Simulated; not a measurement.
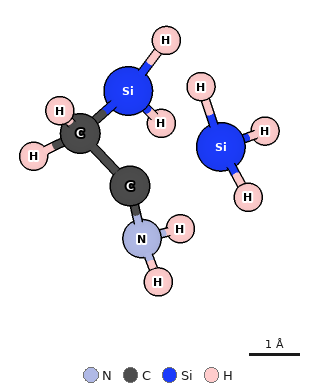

Starting structure of C2H9NSi2. The picture is a ball-and-stick view, seen at a tilt.

The run prepares the start of a later molecular dynamics calculation, from a guessed geometry.

All numbers below come from an electronic-structure code, UHF/STO-3G.

The input:
```yaml
crystal:
  periodic: [false, false, false]
  atoms:
    - { symbol: "N", position_ang: [-1.7784, 0.5183, 0.1269] }
    - { symbol: C, position_ang: [-0.7363, -0.4675, 0.1755] }
    - { symbol: Si, position_ang: [0.4978, -0.4579, -1.632] }
    - { symbol: C, position_ang: [0.0638, -0.708, 1.4183] }
    - { symbol: Si, position_ang: [1.0578, 0.6492, 1.2331] }
    - { symbol: H, position_ang: [-2.5367, 0.2904, -0.5609] }
    - { symbol: H, position_ang: [-1.452, 1.4689, -0.2058] }
    - { symbol: H, position_ang: [-0.3304, -0.9096, -2.7104] }
    - { symbol: H, position_ang: [0.9386, 0.9653, -1.8337] }
    - { symbol: H, position_ang: [1.6478, -1.4112, -1.3586] }
    - { symbol: H, position_ang: [0.4753, -1.6927, 1.5021] }
    - { symbol: H, position_ang: [-0.6222, -0.7063, 2.3339] }
    - { symbol: H, position_ang: [0.4942, 2.0626, 1.0316] }
    - { symbol: H, position_ang: [2.2677, 0.3693, 0.5088] }
magnetization:
  spin_polarized: true
basis:
  gaussian: { orbitals: STO-3G }
hamiltonian:
  xc: hf
relax:
  f_tol: 0.02
  max_steps: 40
```

Launched with:
```bash
dft run input.yaml --threads 1 --pin off --max-ram 2048MiB --backend cpu --events-out ev --progress --plain --runs-dir out
```

Predict the outcome.

H9 moves most after the best rigid fit: 1.48 Å. By element the largest moves are H 1.48 Å, Si 0.71 Å, C 0.60 Å, N 0.37 Å. Near-neighbour distances that change, for instance: Si3–Si5 3.122 → 4.073 Å, C2–Si5 2.363 → 2.772 Å, C2–Si3 2.189 → 1.851 Å, C4–Si5 1.692 → 1.886 Å. Among the angles between lasting bonds that change: C4–Si5–H13 122.5° → 108.0°, C2–C4–Si5 95.4° → 108.5°, Si5–C4–H11 121.4° → 110.0°. Among other motions, groups turn about N1–C2 by about 65°. Over 27 accepted moves (29 points after the start) the energy falls by 323.8 kJ/mol. The largest force component goes from 7 to 0.011 eV/Å. The line search rejected the trial steps at points 10, 16 of the run, counted from 0. Cost: 54 s on 1 thread of Arm Neoverse V1, with other jobs on the host, peak memory 0.12 GiB.

Final geometry:

```xyz
14

N    -1.6778    0.5918   -0.2188
C    -0.4055   -0.1187   -0.1810
Si    0.2925   -0.7430   -1.7780
C     0.0483   -0.6066    1.1838
Si    1.2079    0.6828    1.9262
H    -1.6405    1.3522   -0.9158
H    -1.8539    1.0527    0.6866
H    -0.3335   -1.9582   -2.1778
H     0.0972    0.2280   -2.8000
H     1.6865   -0.9825   -1.6251
H     0.5591   -1.5601    1.0993
H    -0.8102   -0.7646    1.8300
H     0.5111    1.9304    1.9699
H     2.3057    0.8665    1.0295
```

The end point in the same view:

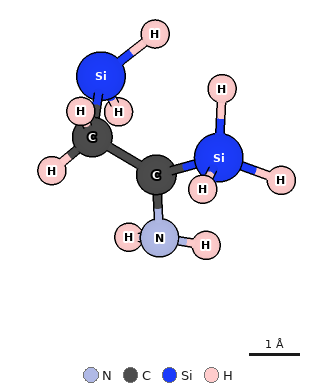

Limits of the set-up: STO-3G is a minimal basis, so the numbers are rough.
